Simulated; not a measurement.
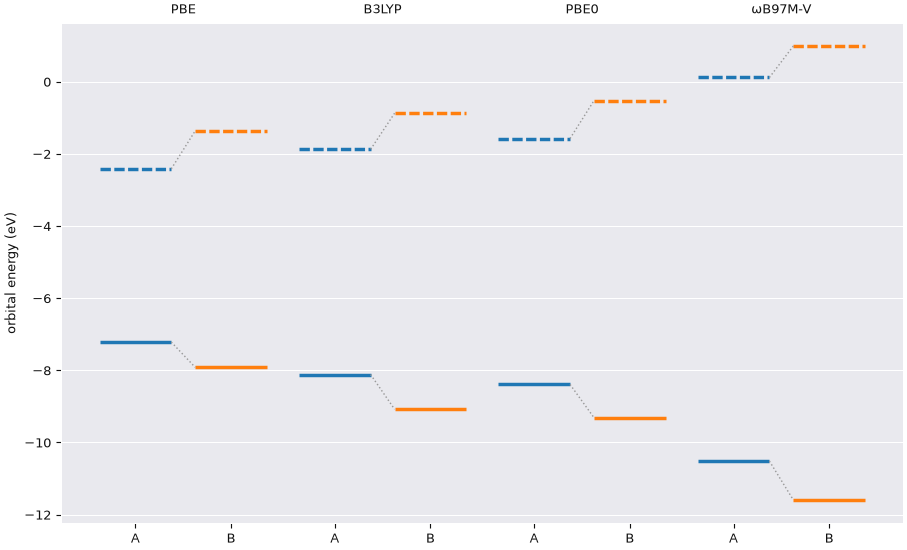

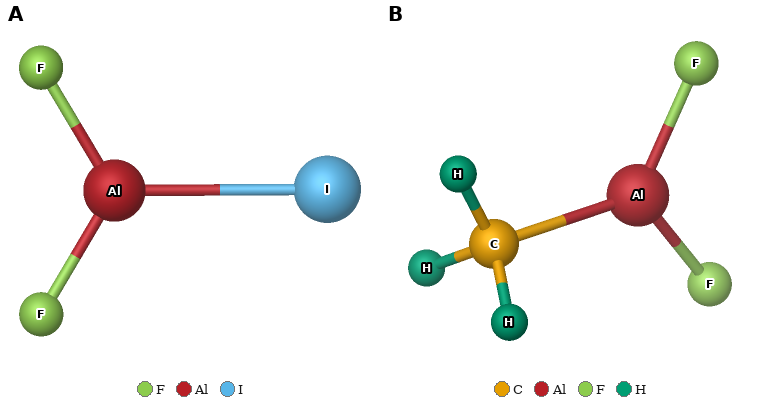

One change: A, AlIF₂ (SMILES [F][Al]([F])[I]), becomes B, CH₃AlF₂ (SMILES [CH3][Al]([F])[F]). I on Al is replaced by CH₃. HOMO (solid) and LUMO (dashed) computed in def2-TZVPP at PBE0-D4/def2-TZVP geometries, both minima by their frequencies, gas phase. Empty levels above zero depend strongly on the basis.

Q: What does the change do to HOMO and LUMO?

A: PBE: the HOMO falls by 0.70 eV, the LUMO rises by 1.05 eV, and the separation goes from 4.80 to 6.56 eV. B3LYP: the HOMO falls by 0.96 eV, the LUMO rises by 1.00 eV, and the separation goes from 6.24 to 8.21 eV. PBE0: the HOMO falls by 0.92 eV, the LUMO rises by 1.05 eV, and the separation goes from 6.82 to 8.79 eV. ωB97M-V: the HOMO falls by 1.08 eV, the LUMO rises by 0.87 eV, and the separation goes from 10.63 to 12.58 eV.

Q: Do the functionals agree on the effect?

A: They agree on the direction for both levels; the HOMO shift lies between −1.08 and −0.70 eV and the LUMO shift between 0.87 and 1.05 eV, while the separations themselves differ by up to 6.0 eV between functionals.

Note: core potentials past krypton; spin-orbit coupling is left out, and with I it can shift these values.
